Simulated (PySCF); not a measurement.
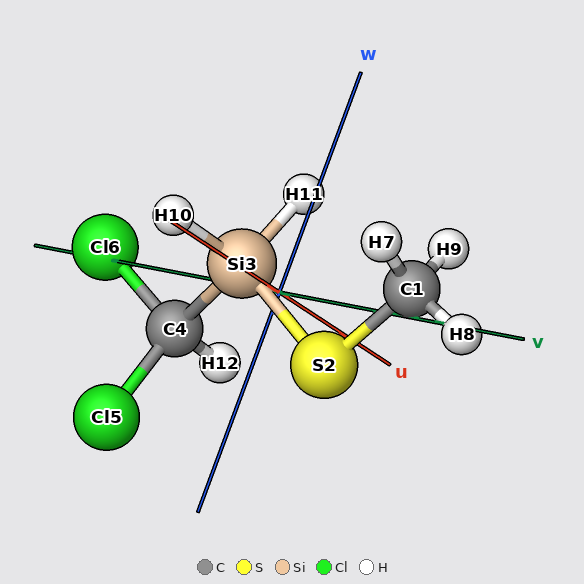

The lines u, v and w are the principal axes of the static dipole polarisability. The computed structure is the end point of a PBE0-D3(BJ)/def2-SVP optimisation. No frequency run is at hand to confirm it as a minimum. Method: CAM-B3LYP/def2-SVPD (PySCF 2.14.0).

Question. Along which axis is the molecule most polarisable, and along which least?

Answer. Most along v (close to the long direction C1···Cl6), least along u.

Question. Give the three principal values.

Answer. u 79.5, v 123.7, w 100.6 bohr³; mean 101.3, anisotropy 38.3 bohr³.

Timing: the TDDFT CAM-B3LYP/def2-SVPD run behind this (12 atoms in its input) took 4.2 min of wall time on one thread of Arm Neoverse N1, with a peak memory of 1 GiB. The host was shared with other jobs, which can slow a run.
